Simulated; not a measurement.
**Si2P3: further runs on a relaxed guess**

Aim: for this structure of Si2P3, compute bands, density of states and charges, tighten the relaxation, test it by its phonons and see how the gap depends on the functional.

Computed with an electronic-structure code (DFT PBE, scalar-relativistic, plane waves, PAW, unless a step names another level, unless a step's input says otherwise).

1 further run of the same task is left out (set aside as unsound or not needed).

## 1. The starting structure

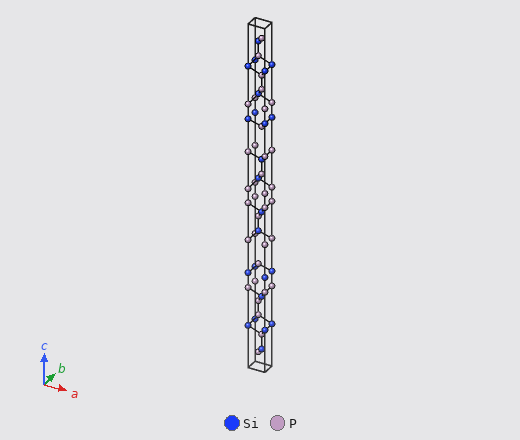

The starting structure, seen slightly off an axis (silicon blue, phosphorus pink). The cell drawn here is the conventional one.

As a file:

```xyz
10
Lattice="1.7954 1.0366 17.4328 -1.7954 1.0366 17.4328 0.0000 -2.0732 17.4328" Properties=species:S:1:pos:R:3 pbc="T T T"
Si    0.0000    0.0000   37.8575
Si    0.0000    0.0000   45.8708
Si    0.0000    0.0000    6.4277
Si    0.0000    0.0000   14.4410
P     0.0000    0.0000   19.4370
P     0.0000    0.0000   27.2195
P     0.0000    0.0000   25.0789
P     0.0000    0.0000   32.8614
P     0.0000    0.0000   40.1066
P     0.0000    0.0000   12.1918
```

The cell was relaxed beforehand at this level, from a generated guess; it needn't be the stable form of this composition. At a tolerance of 0.05 Å it has space group R-3m (No. 166); it has 19.47 Å³/atom, an uncorrected energy of -0.08 eV/atom over the elements.

## 2. Bands, states and charges

The input, input.yaml:

```yaml
crystal:
  lattice:
    - [1.7954439746, 1.0366000454, 17.4328084248]
    - [-1.7954439746, 1.0366000454, 17.4328084248]
    - [0.0, -2.0732001408, 17.4328084219]
  atoms:
    - { symbol: Si, position: [0.7238737783, 0.7238737783, 0.7238737783] }
    - { symbol: Si, position: [0.8770965317, 0.8770965317, 0.8770965317] }
    - { symbol: Si, position: [0.1229034683, 0.1229034683, 0.1229034683] }
    - { symbol: Si, position: [0.2761262217, 0.2761262217, 0.2761262217] }
    - { symbol: P, position: [0.3716560535, 0.3716560535, 0.3716560535] }
    - { symbol: P, position: [0.520464846, 0.520464846, 0.520464846] }
    - { symbol: P, position: [0.479535154, 0.479535154, 0.479535154] }
    - { symbol: P, position: [0.6283439465, 0.6283439465, 0.6283439465] }
    - { symbol: P, position: [0.7668802454, 0.7668802454, 0.7668802454] }
    - { symbol: P, position: [0.2331197546, 0.2331197546, 0.2331197546] }
basis:
  ecutwfc: 420
kpoints:
  mp_grid: { grid: [12, 12, 12] }
  band_path:
    path:
      - [[0.0, 0.0, 0.0], [0.5, 0.5, 0.5], [0.83097613, 0.16902387, 0.5]]
      - [[0.5, -0.16902387, 0.16902387], [0.5, 0.0, 0.0], [0.0, 0.0, 0.0], [0.33451193, -0.33451193, 0.0]]
      - [[0.66548807, 0.0, 0.33451193], [0.5, 0.0, 0.5], [0.0, 0.0, 0.0]]
    npoints: 14
hamiltonian:
  xc: pbe
scf:
  occupations: { method: gaussian, width: 0.1 }
  n_extra_bands: 25
output:
  forces: true
  stress: true
  eigenvalues: true
  populations: true
  dos: { projected: true, de: 0.02, nscf_kmesh: { grid: [15, 15, 15] } }
  bader: true
```

Started as:

```
dft run input.yaml --threads 4 --pin off --max-ram 8192MiB --backend cpu --events-out ev --progress --plain --runs-dir out
```

The program printed:

```text
Warning: RAYON_NUM_THREADS=4 ignored (pool sized by the plan → 4); use --threads N
basis.fft_grid_basis auto: the FFT boxes are laid along the combinations [[1, 0, -1], [0, 1, -1], [0, 0, 1]] of the cell's own vectors, 3.591, 3.591 and 17.556 Å long. The dense box has 25×25×120 points. Along the cell's own vectors, as sized, it would have 120×120×120, 23.04 times as many. Of the 12 symmetry operations that the crystal satisfies within crystal.symmetry.tolerance (time reversal apart; of a slab, those that keep its plane) the dense box along the cell's own vectors carries 12, and the one as laid loses 8 of those. basis.fft_grid_basis: typed keeps the cell's own vectors: state it where this run's energies or levels are differenced outside the engine with another run's, or held beside a run that keeps those vectors.
scf.n_extra_bands = 25 over 23 filled bands (N_el = 46.0): the run solves 48 bands
Engine: dft, x86_64-unknown-linux-gnu
Pseudopotentials: kind: paw
Pseudopotential: Si, paw, valence charge 4, recommended cutoff 420 eV (normal), Si.paw
Pseudopotential: P, paw, valence charge 5, recommended cutoff 420 eV (normal), P.paw
Functional definition: PBE
  parameter kappa = 0.804
  parameter beta = 0.06672455060314922
  exchange = pbe_x(kappa = kappa, mu = beta*pi^2/3)
  correlation = pbe_c(beta = beta)
Crystal: 10 atoms, lattice volume = 194.671 Å³
Basis set: ecut = 420 eV, 3731 PW (Γ), FFT grids on a1−a3, a2−a3, a3, exchange–correlation on 50×50×240 points (8 copies of the dense FFT grid, shifted against one another)
Bands: 48, of which v1, the nominal top of the filled ones, is band 23 counted from 1 (22 counted from 0)
Symmetry: 12 space group operations
Space group: R-3m (ITA 166), of the structure as read, at distance tolerance 5.8e-5 Å
k-points: 189 of 1728
Non-local potential: Si, projectors of the file, l = 0: 2, l = 1: 2, l = 2: 2
Non-local potential: P, projectors of the file, l = 0: 2, l = 1: 2, l = 2: 2
PAW form: soft (Blöchl's): semilocal exchange-correlation on the pseudo side does not see the compensation charge
PAW one-centre angular grid: Si, 110 points (default); XC on 64 Gauss nodes
PAW one-centre angular grid: P, 110 points (default); XC on 64 Gauss nodes
Initial density: superposition of atomic densities (neutral atoms: chi_scale 0, normalization atom), corrected by the library's trained network
Initial wavefunctions: pseudopotential atomic-orbital guess
Functional: x = pbe(κ = 0.804, μ = 0.2195149727645171), c = pbe(β = 0.06672455060314922)
SCF iter   1: F=—  HF=-7078.089096 eV  |F-HF|=—  |Δ(HF+E_count)|=         —  Δρ=2.19e-3  dr2=2.06e-2  ethr=1.77e-3  ⟨swp⟩=8.4  Hψ=57285  notcnv=0  defer=1283
preconditioner: auto → LDOS  [metal: Δε(μ)=0.010 eV  Ē_g=11.227 eV  σ=0.100 eV  W_gap=0.06  n_scr=34 (ndim 8)  ℏωp=18.1 eV  f_vac=0.029  D(μ)=1.97/eV (n_scr^D=6)  β→1.0]
SCF iter   2: F=—  HF=-7078.092727 eV  |F-HF|=—  |Δ(HF+E_count)|=   3.63e-3  Δρ=1.37e-3  dr2=2.22e-2  ethr=4.47e-5  ⟨swp⟩=2.2  Hψ=13955  notcnv=0  defer=1579
SCF iter   3: F=—  HF=-7078.089380 eV  |F-HF|=—  |Δ(HF+E_count)|=   3.35e-3  Δρ=5.39e-4  dr2=4.97e-3  ethr=4.47e-5  ⟨swp⟩=2.0  Hψ=8031  notcnv=0  defer=1579
SCF iter   4: F=—  HF=-7078.088806 eV  |F-HF|=—  |Δ(HF+E_count)|=   5.74e-4  Δρ=2.23e-4  dr2=3.54e-4  ethr=1.08e-5  ⟨swp⟩=2.1  Hψ=7670  notcnv=0  defer=1579
SCF iter   5: F=—  HF=-7078.088729 eV  |F-HF|=—  |Δ(HF+E_count)|=   7.72e-5  Δρ=5.19e-5  dr2=1.77e-5  ethr=7.69e-7  ⟨swp⟩=2.4  Hψ=9343  notcnv=0  defer=1579
SCF iter   6: F=—  HF=-7078.088735 eV  |F-HF|=—  |Δ(HF+E_count)|=   6.50e-6  Δρ=1.63e-5  dr2=1.09e-6  ethr=3.85e-8  ⟨swp⟩=2.6  Hψ=11591  notcnv=0  defer=1592
SCF iter   7: F=—  HF=-7078.088735 eV  |F-HF|=—  |Δ(HF+E_count)|=   1.26e-7  Δρ=4.27e-6  dr2=1.19e-7  ethr=2.37e-9  ⟨swp⟩=2.1  Hψ=9175  notcnv=0  defer=1592
SCF iter   8: F=-7078.088735 eV  HF=-7078.088735 eV  |F-HF|=1.22e-9  |Δ(HF+E_count)|=   3.64e-9  Δρ=1.12e-6  dr2=3.81e-9  ethr=2.17e-10  ⟨swp⟩=15.9  Hψ=62270  notcnv=0
SCF 1 converged in 8 iterations: F = -7078.088735 eV  dr2 = 3.81e-9
NSCF: frozen V_eff on 101 k-points
NSCF: frozen V_eff on 344 k-points
SCF converged after 8 iterations
Free energy (F): -7078.088735 eV
Harris-Foulkes:  -7078.088735 eV  (|F-HF|=1.22e-9)
Internal energy: -7078.078725 eV  (E = F + TS)
E sigma→0 (E₀):  -7078.083730 eV
Entropy (-TS):   -0.010010 eV (-1.001 meV/atom)
Fermi energy:    7.097924 eV
--- Per-component energies (eV) ---
  E_band       = 36.413783
  E_kinetic    = 590.441332
  E_local      = -1151.046059  (includes V_loc(G=0)·N_el)
  E_nonlocal   = 302.551667
  E_hartree    = 452.054362
  E_xc         = -592.086611
  E_vxc        = -554.935733  (∫ρ·V_xc dr)
  E_paw        = -5466.608474  (= ΣΔE_a)
  E_vpaw       = -54.707243  (= ΣTr[D̂ρ^β])
  E_aug_tail   = 0.000043  (compensation charges beyond the density's cutoff)
  E_ewald      = -1213.384984
  E_smearing   = -0.010010  (= −TS)
  E_closure    = -0.000000  (closes the sum)
  Σ components = -7078.088735   (vs F -7078.088735, Δ=0.00e0)
--- Forces (eV/Å), atoms counted from 1 ---
  atom   1  Si     0.00000000     0.00000000    -0.00000483
  atom   2  Si     0.00000000    -0.00000000     0.00396332
  atom   3  Si     0.00000000     0.00000000    -0.00396332
  atom   4  Si     0.00000000    -0.00000000     0.00000483
  atom   5  P      0.00000000    -0.00000000     0.00140835
  atom   6  P      0.00000000    -0.00000000     0.00079158
  atom   7  P     -0.00000000     0.00000000    -0.00079158
  atom   8  P      0.00000000     0.00000000    -0.00140835
  atom   9  P      0.00000000     0.00000000    -0.00158843
  atom  10  P      0.00000000    -0.00000000     0.00158843
  max |Σ_I F_I| component: 9.25e-18 eV/Å
--- Stress (GPa, compression-positive) ---
       -0.005255       0.000000      -0.000000
        0.000000      -0.005255      -0.000000
       -0.000000      -0.000000       0.019488
  P = ⅓ Tr σ = 0.0030 GPa (0.030 kbar)
--- Band table (eV; the first three rows and the last of 189) ---
  k-point 0: bands = ["-7.7691", "-7.2656", "-6.6569", "-6.4009", "-4.9830", "-3.3265", "-0.9516", "0.7519", "2.2132", "4.5955", "4.9338", "5.0140", "5.0140", "5.0268", "5.0268", "5.1438", "5.1438", "5.6993", "5.6993", "5.8006", "5.8006", "6.4103", "6.4103", "8.5837", "8.6985", "8.8475", "8.8499", "9.2776", "9.3997", "9.3997", "9.5004", "9.5004", "9.7938", "9.9249", "10.2874", "10.2874", "10.7934", "11.1820", "11.1820", "12.8030", "13.1140", "13.1140", "13.2496", "13.2512", "13.2512", "14.6055", "14.6055", "14.8559"]
  k-point 1: bands = ["-7.6810", "-7.1737", "-6.5703", "-6.3104", "-4.9206", "-3.2679", "-0.9145", "0.7804", "2.2344", "4.1311", "4.2869", "4.4396", "4.5738", "4.6400", "4.8078", "4.8820", "4.9725", "4.9901", "5.3264", "5.5415", "6.0182", "6.1700", "6.7725", "8.8457", "8.9405", "9.1568", "9.2569", "9.4957", "9.6283", "9.6379", "9.7701", "9.9568", "10.0984", "10.1950", "10.4677", "10.5039", "10.8393", "11.0164", "11.2431", "12.1200", "13.0966", "13.2552", "13.3498", "13.5456", "13.5489", "13.9379", "14.3173", "14.6181"]
  k-point 2: bands = ["-7.4201", "-6.9003", "-6.3146", "-6.0417", "-4.7430", "-3.1070", "-0.8341", "0.8008", "2.1585", "2.6843", "2.9737", "3.2701", "3.5650", "4.0535", "4.1873", "4.3206", "4.5902", "4.7897", "4.9324", "5.1274", "5.5176", "6.1831", "7.1271", "8.3135", "8.4438", "8.8781", "9.3871", "9.6351", "10.0942", "10.4125", "10.4636", "10.6539", "10.8490", "10.9895", "11.0851", "11.3096", "11.5159", "11.6277", "11.7874", "11.9189", "12.7175", "12.9917", "13.3762", "13.4902", "13.7769", "14.1766", "14.1905", "14.4714"]
  k-point 188: bands = ["-7.7685", "-7.2700", "-6.6298", "-6.4288", "-4.9729", "-3.3405", "-0.9025", "0.6141", "2.4719", "4.0106", "5.0152", "5.0152", "5.0256", "5.0256", "5.1436", "5.1436", "5.4473", "5.7023", "5.7023", "5.7974", "5.7974", "6.4108", "6.4108", "8.4337", "8.6758", "8.7941", "8.8563", "9.3128", "9.4106", "9.4106", "9.4859", "9.4859", "9.7853", "9.8101", "10.2939", "10.2939", "11.1784", "11.1784", "11.6075", "11.7895", "13.1141", "13.1141", "13.2560", "13.2560", "13.9600", "14.4742", "14.5148", "14.5148"]
--- Löwdin populations: 10 sites ---
  site symbol       q [e]
     0     Si      3.6692
     1     Si      3.7437
     2     Si      3.7437
     3     Si      3.6692
     4      P      5.1177
     5      P      5.0081
     6      P      5.0081
     7      P      5.1177
     8      P      5.1263
     9      P      5.1263
  spilling = 0.014562 (of n_electrons = 46.000000)
--- Bader charges: 10 sites ---
  site symbol  charge [e]  shift [e]
     0     Si      1.7409     0.0284
     1     Si      1.6317     0.0193
     2     Si      1.6317     0.0193
     3     Si      1.7409     0.0284
     4      P     -1.2562     0.0205
     5      P     -0.7655     0.0080
     6      P     -0.7655     0.0080
     7      P     -1.2562     0.0205
     8      P     -1.3508     0.0193
     9      P     -1.3509     0.0193
  estimated error of the sums over rays = 3.5e-4 e
```

Run time: 54 s. Hardware: 4 threads of Intel Xeon 6975P-C (Granite Rapids), shared host; peak memory 2.2 GiB.

Per atom:

| atom | Löwdin electrons | Bader charge (e) | Bader volume (Å³) |
| --- | --- | --- | --- |
| Si1 | 3.67 | +1.74 | 10.7 |
| Si2 | 3.74 | +1.63 | 9.0 |
| Si3 | 3.74 | +1.63 | 9.0 |
| Si4 | 3.67 | +1.74 | 10.7 |
| P5 | 5.12 | -1.26 | 32.9 |
| P6 | 5.01 | -0.77 | 20.8 |
| P7 | 5.01 | -0.77 | 20.8 |
| P8 | 5.12 | -1.26 | 32.9 |
| P9 | 5.13 | -1.35 | 23.6 |
| P10 | 5.13 | -1.35 | 23.6 |

The Löwdin counts miss 0.67 of the 46 electrons, which the atomic orbitals do not span, so they are no charges.

bands.tsv at the labelled points (eV, zero at the Fermi level; the bands nearest the Fermi level):

```
point  band 20  band 21  band 22  band 23  band 24  band 25  band 26  band 27
    Γ    -1.30    -1.30    -0.69    -0.69     1.49     1.60     1.75     1.75
    T    -1.30    -1.30    -0.69    -0.69     1.34     1.58     1.70     1.76
   H2    -2.46    -2.44    -2.18    -1.50     0.94     1.06     2.27     2.35
   H0    -2.46    -2.44    -2.18    -1.50     0.94     1.06     2.27     2.35
    L    -2.60    -2.32    -1.31    -0.32    -0.12     0.03     0.45     0.57
    Γ    -1.30    -1.30    -0.69    -0.69     1.49     1.60     1.75     1.75
   S0    -2.45    -2.45    -2.18    -1.50     0.94     1.06     2.30     2.32
   S2    -2.45    -2.45    -2.18    -1.50     0.94     1.06     2.30     2.32
    F    -2.67    -2.28    -1.31    -0.38    -0.12     0.07     0.45     0.60
    Γ    -1.30    -1.30    -0.69    -0.69     1.49     1.60     1.75     1.75
```

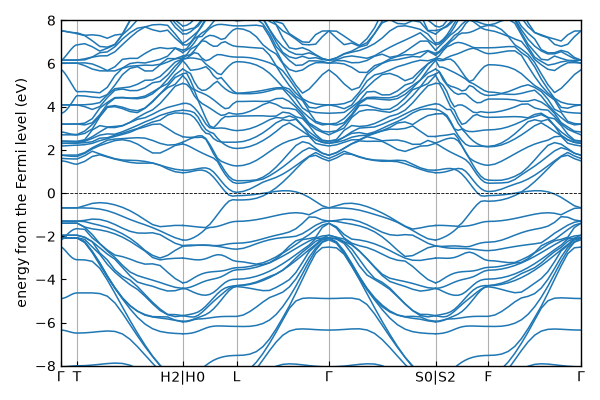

Bands along the path. Deeper bands lie below the window drawn.

Counts of states by energy window (eV from the Fermi level), total and by projection:

| from | to | total | Si 3s | Si 3p | P 3s | P 3p |
| --- | --- | --- | --- | --- | --- | --- |
| -8 | -7 | 2.46 | 0.59 | 0.40 | 0.46 | 0.99 |
| -7 | -6 | 2.33 | 0.31 | 0.58 | 0.31 | 1.11 |
| -6 | -5 | 4.03 | 0.20 | 1.36 | 0.22 | 2.21 |
| -5 | -4 | 5.12 | 0.18 | 1.75 | 0.30 | 2.82 |
| -4 | -3 | 5.74 | 0.11 | 1.72 | 0.34 | 3.47 |
| -3 | -2 | 5.35 | 0.07 | 1.08 | 0.42 | 3.66 |
| -2 | -1 | 4.19 | 0.05 | 0.38 | 0.22 | 3.43 |
| -1 | 0 | 1.71 | 0.09 | 0.14 | 0.05 | 1.34 |
| 0 | 1 | 2.20 | 0.46 | 0.34 | 0.12 | 0.95 |
| 1 | 2 | 4.63 | 0.82 | 0.93 | 0.40 | 1.72 |
| 2 | 3 | 6.00 | 0.53 | 1.66 | 0.51 | 1.90 |
| 3 | 4 | 7.14 | 0.40 | 2.36 | 0.45 | 2.05 |
| 4 | 5 | 6.29 | 0.20 | 1.80 | 0.34 | 1.65 |
| 5 | 6 | 4.81 | 0.12 | 1.14 | 0.19 | 1.13 |

Below -8 eV lie 15 or so more states.

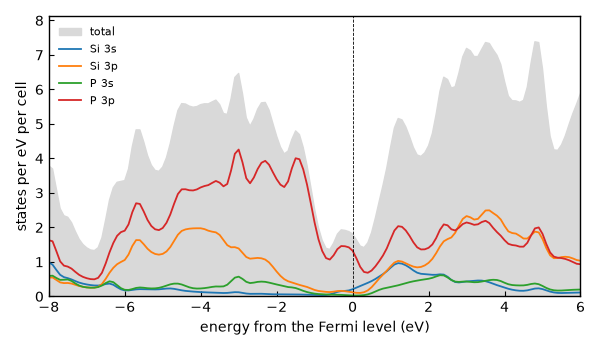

Total and projected density of states, smoothed over about 0.40 eV.

## 3. A further run, with the input changed

Changes to input.yaml since step 2:

```diff
@@ -17,11 +17,5 @@
 basis:
-  ecutwfc: 420
+  ecutwfc: "400 K"
 kpoints:
   mp_grid: { grid: [12, 12, 12] }
-  band_path:
-    path:
-      - [[0.0, 0.0, 0.0], [0.5, 0.5, 0.5], [0.83097613, 0.16902387, 0.5]]
-      - [[0.5, -0.16902387, 0.16902387], [0.5, 0.0, 0.0], [0.0, 0.0, 0.0], [0.33451193, -0.33451193, 0.0]]
-      - [[0.66548807, 0.0, 0.33451193], [0.5, 0.0, 0.5], [0.0, 0.0, 0.0]]
-    npoints: 14
 hamiltonian:
@@ -30,9 +24,6 @@
   occupations: { method: gaussian, width: 0.1 }
-  n_extra_bands: 25
+  max_iter: 75
 output:
   forces: true
+  eigenvalues: true
   stress: true
-  eigenvalues: true
-  populations: true
-  dos: { projected: true, de: 0.02, nscf_kmesh: { grid: [15, 15, 15] } }
-  bader: true
```

Started as:

```
dft run input.yaml --threads 4 --pin off --max-ram 8192MiB --backend cpu --events-out ev --progress --plain --runs-dir out
```

The program printed:

```text
Error: inconsistent input (basis.ecutwfc, kpoints): the smallest per-k basis holds n_pw = 0 plane waves (k-point 1, counted from 0 among those solved) but the deck needs at least 24 band(s) per channel, and no run solves more bands than the smallest per-k basis has plane waves; raise basis.ecutwfc until the smallest per-k basis, which caps the automatic band count, holds at least 24 plane waves
```

Run time: 0.04 s. Hardware: 4 threads of Intel Xeon 6975P-C (Granite Rapids), shared host; peak memory 0.096 GiB.

## 4. Why it ended so

The run ended at the input check. Its message: «inconsistent input (basis.ecutwfc, kpoints): the smallest per-k basis holds n_pw = 0 plane waves (k-point 1, counted from 0 among those solved) but the deck needs at least 24 band(s) per channel ...»

Look at the input: basis.ecutwfc is 400 K. The trouble is the unit typed with the number. At this value the smallest basis holds 0 plane waves, fewer than the 24 bands to be solved.

Remedy: set basis.ecutwfc to 420.

(Part 1 of 4 ends here.)
